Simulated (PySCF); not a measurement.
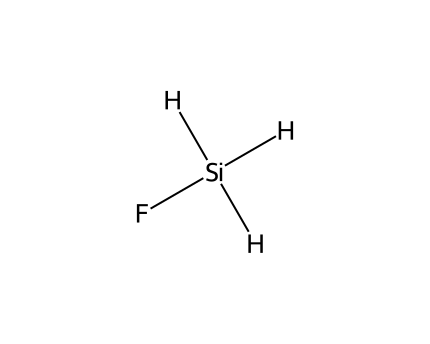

The drawing above gives the connectivity. The geometry was computed by an optimisation with PBE0-D3(BJ)/def2-SVP. No frequency run is at hand to confirm it as a minimum.

What does the molecule look like in three dimensions?

Formula FH3Si. As SMILES it reads `F[SiH3]`. Among its groups: Si–H bond. This geometry has C3v symmetry. Coordination: 1 Si tetrahedral.

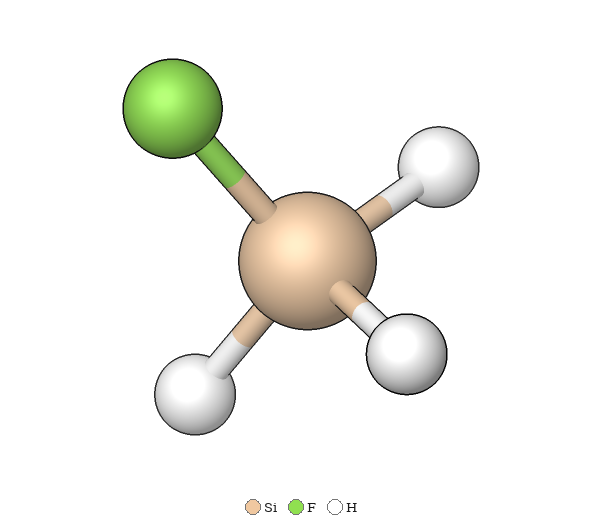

The PBE0-D3(BJ)/def2-SVP geometry optimisation behind this (5 atoms in its input) took 1.9 s of wall time on one thread (processor not recorded).
